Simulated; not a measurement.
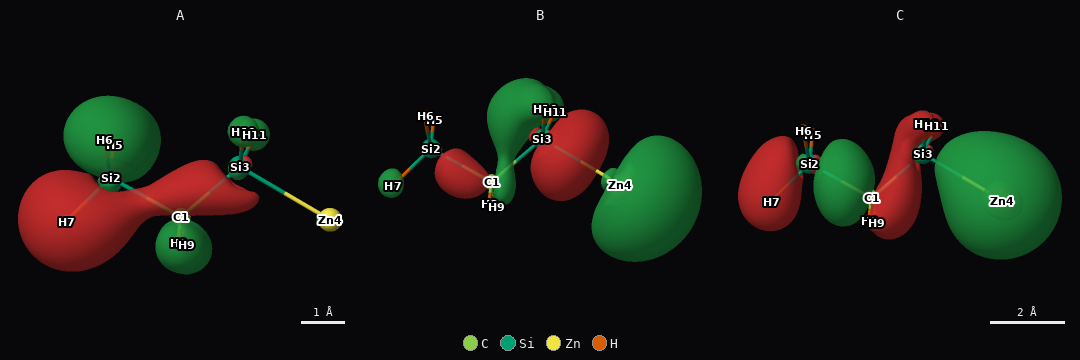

Figure. CH7Si2Zn (charge +1). Three frontier orbitals at ±0.08 Å⁻³ᐟ² (green and red are the two phases), in no order.

Geometry: PBE0-D3(BJ)/pcseg-1.

Theory: isolated molecule in a Gaussian basis; Kohn-Sham density functional theory, functional PBE0.

Input

```
crystal:
  periodic: [false, false, false]
  atoms:
    - {symbol: C, position_ang: [-0.700905, 1.513661, -1.915681]}
    - {symbol: Si, position_ang: [-1.369184, 0.860502, -0.226876]}
    - {symbol: Si, position_ang: [0.896153, 0.706721, -2.332312]}
    - {symbol: Zn, position_ang: [1.722420, 1.596558, -4.518456]}
    - {symbol: H, position_ang: [-0.360730, 1.183474, 0.817522]}
    - {symbol: H, position_ang: [-1.541853, -0.612262, -0.343334]}
    - {symbol: H, position_ang: [-2.660557, 1.551109, 0.017619]}
    - {symbol: H, position_ang: [-1.464078, 1.303098, -2.676971]}
    - {symbol: H, position_ang: [-0.587558, 2.602471, -1.826428]}
    - {symbol: H, position_ang: [0.848091, -0.731983, -2.695853]}
    - {symbol: H, position_ang: [2.070967, 1.069585, -1.500094]}
basis:
  gaussian:
    orbitals: def2-TZVPD
output: {forces: true, orbitals: {seedname: orbitals}}
total_charge: 1
hamiltonian:
  xc: pbe0
```

Run with:

```sh
dft run input.yaml --threads 2 --pin off --max-ram 4350MiB --events-out events.jsonl --progress --plain --runs-dir runs
```

> Which picture is the HOMO−1, the HOMO and the LUMO?

A is the HOMO−1 (−13.16 eV). It lies mainly on Si2 (about 35 %), H7 (about 25 %), H5 (about 10 %), H6 (about 10 %) and C1 (about 10 %). C is the HOMO (−12.61 eV). Its weight (Hirshfeld) is mainly on Zn4 (about 40 %), C1 (about 20 %), Si2 (about 15 %), Si3 (about 15 %) and H7 (about 5 %). B is the LUMO (−7.88 eV). Its weight (Hirshfeld) is mainly on Zn4 (about 60 %) and Si3 (about 25 %).

> What is the HOMO–LUMO gap?

4.73 eV between the orbital energies.

Cost: the run behind this (11 atoms in its input) took 9 s on 2 threads of Intel Xeon 6975P-C (Granite Rapids). The host was shared, and the program was a development build.
